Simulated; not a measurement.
# BLYP/cc-pVDZ run of C3H8O2 (1,2-propanediol)

Aim: the vertical ionisation energy of C3H8O2 (1,2-propanediol) at BLYP/cc-pVDZ, from 2 runs. 

Program for the calculation: unnamed code.

49 further runs of the same task are left out: 49 set aside as unsound or not needed. Runs told in other sessions of the task aren't counted.

**1. The molecule**

C3H8O2: 13 atoms, total charge 0, spin state singlet. SMILES: `CC(O)CO`. Geometry: relaxed at PBE0-D4/def2-TZVP. This is one conformer, not always the lowest.

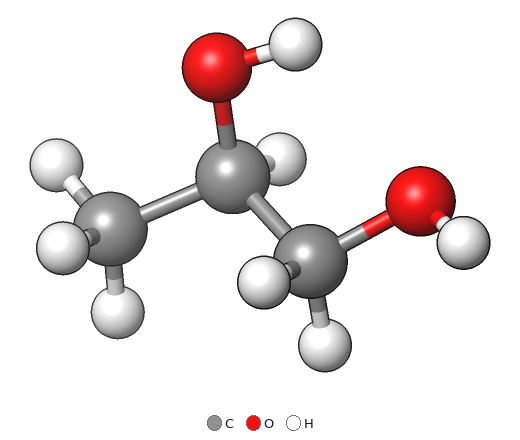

The structure, seen from a chosen angle (carbon grey, oxygen red, hydrogen white).

**2. The energy at BLYP/cc-pVDZ**

Contents of run.yaml:

```yaml
crystal:
  periodic: [false, false, false]
  atoms:
    - symbol: C
      position_ang: [-1.436080, 0.479960, 0.609470]
    - symbol: C
      position_ang: [-0.120920, 0.522270, -0.129310]
    - symbol: O
      position_ang: [0.781700, 1.306260, 0.620850]
    - symbol: C
      position_ang: [0.453850, -0.861130, -0.342780]
    - symbol: O
      position_ang: [1.701200, -0.694950, -0.995320]
    - symbol: H
      position_ang: [-1.813330, 1.492590, 0.757890]
    - symbol: H
      position_ang: [-1.307260, 0.018410, 1.591510]
    - symbol: H
      position_ang: [-2.181870, -0.086910, 0.047700]
    - symbol: H
      position_ang: [-0.271620, 0.976190, -1.121730]
    - symbol: H
      position_ang: [1.649140, 1.172880, 0.222610]
    - symbol: H
      position_ang: [0.582560, -1.347000, 0.633390]
    - symbol: H
      position_ang: [-0.233470, -1.464090, -0.950720]
    - symbol: H
      position_ang: [2.196100, -1.514510, -0.943540]
basis:
  gaussian:
    orbitals: cc-pVDZ
hamiltonian:
  xc: {name: BLYP}
accuracy: high
output:
  orbitals: {seedname: orbitals}
```

Command:

```bash
$ dft run run.yaml --threads 1 --pin off --max-ram 3480MiB --events-out events.jsonl --progress --plain --runs-dir runs
```

Log:

```text
Warning: RAYON_NUM_THREADS=1 ignored (pool sized by the plan → 1); use --threads N
Functional definition: BLYP
  name "BLYP"
  parameter beta = 0.0042
  parameter a = 0.04918
  parameter b = 0.132
  parameter c = 0.2533
  parameter d = 0.349
  exchange = b88_x(beta = beta)
  correlation = lyp_c(a = a, b = b, c = c, d = d)
2691 factors; integrals over basis functions are off by at most 3.6e-9 eV
mean field evaluation 1: about -7319.9683 eV, gradient 7.6e1 eV
mean field evaluation 2: about -7298.6712 eV, gradient 1.3e2 eV
mean field evaluation 4: about -7332.4348 eV, gradient 8.0e0 eV
mean field evaluation 8: about -7332.5575 eV, gradient 6.1e-1 eV
mean field evaluation 16: about -7332.5583 eV, gradient 2.6e-5 eV
mean field -7332.55829202 eV, -269.4665470453 hartree, gradient 7.2e-8 eV, S^2 0.000000; 0 other end points of the search recorded, 0 dependent functions left out
reference -7332.55835147 eV, -269.4665492298 hartree; 21, 21 occupied and 89, 89 virtual orbitals, 2691 factors
Total energy: -7332.55835147 eV, -269.4665492298 hartree
```

Run time: 8.4 s. Hardware: 1 thread of Arm Neoverse V2, shared host; peak memory 0.35 GiB.

**3. The doublet cation, same level**

Contents of job.yaml:

```yaml
crystal:
  periodic: [false, false, false]
  atoms:
    - {symbol: C, position_ang: [-1.436080, 0.479960, 0.609470]}
    - {symbol: C, position_ang: [-0.120920, 0.522270, -0.129310]}
    - {symbol: O, position_ang: [0.781700, 1.306260, 0.620850]}
    - {symbol: C, position_ang: [0.453850, -0.861130, -0.342780]}
    - {symbol: O, position_ang: [1.701200, -0.694950, -0.995320]}
    - {symbol: H, position_ang: [-1.813330, 1.492590, 0.757890]}
    - {symbol: H, position_ang: [-1.307260, 0.018410, 1.591510]}
    - {symbol: H, position_ang: [-2.181870, -0.086910, 0.047700]}
    - {symbol: H, position_ang: [-0.271620, 0.976190, -1.121730]}
    - {symbol: H, position_ang: [1.649140, 1.172880, 0.222610]}
    - {symbol: H, position_ang: [0.582560, -1.347000, 0.633390]}
    - {symbol: H, position_ang: [-0.233470, -1.464090, -0.950720]}
    - {symbol: H, position_ang: [2.196100, -1.514510, -0.943540]}
basis:
  gaussian:
    orbitals: cc-pVDZ
total_charge: 1
magnetization:
  spin_polarized: true
  initial_magnetization: 1
output:
  orbitals: {seedname: orbitals}
hamiltonian:
  xc: {name: BLYP}
accuracy: high
```

Command:

```bash
$ dft run job.yaml --threads 1 --pin off --max-ram 3480MiB --events-out events.jsonl --progress --plain --runs-dir runs
```

Log, shortened:

```text
Warning: RAYON_NUM_THREADS=1 ignored (pool sized by the plan → 1); use --threads N
[... 9 set-up lines as earlier in the session ...]
2689 factors; integrals over basis functions are off by at most 3.6e-9 eV
mean field evaluation 1: about -7303.5546 eV, gradient 6.5e1 eV
mean field evaluation 2: about -7170.5361 eV, gradient 1.4e2 eV
mean field evaluation 4: about -7321.0197 eV, gradient 2.4e1 eV
mean field evaluation 8: about -7322.5756 eV, gradient 1.2e1 eV
mean field evaluation 16: about -7323.4620 eV, gradient 3.4e-4 eV
mean field evaluation 32: about -7323.3634 eV, gradient 2.6e-2 eV
mean field -7323.46196019 eV, -269.1322630161 hartree, gradient 1.7e-8 eV, S^2 0.751501; 4 other end points of the search recorded, 0 dependent functions left out
reference -7323.46201364 eV, -269.1322649803 hartree; 21, 20 occupied and 89, 90 virtual orbitals, 2689 factors
Total energy: -7323.46201364 eV, -269.1322649803 hartree
```

It took 27 s on 1 thread of Arm Neoverse V2, shared host; peak memory 0.46 GiB.

**4. Results**

At BLYP/cc-pVDZ:

| quantity | value |
| --- | --- |
| singlet C3H8O2: total energy | -269.46655 Eh |
| singlet C3H8O2: HOMO energy | -5.44 eV |
| singlet C3H8O2: LUMO energy | 0.62 eV |
| singlet C3H8O2: HOMO–LUMO gap | 6.05 eV |
| doublet cation: total energy | -269.13226 Eh |
| doublet cation: HOMO energy (highest over α and β) | -12.66 eV |
| doublet cation: LUMO energy (lowest over α and β) | -12.55 eV |
| doublet cation: ⟨S²⟩ | 0.752 |
| vertical ionisation energy (to the doublet cation) | 9.096 eV |

**Reading.** The vertical ionisation energy comes to 9.10 eV (210 kcal/mol). −ε(HOMO) before ionisation, 5.44 eV, is 3.66 eV below this ionisation energy.
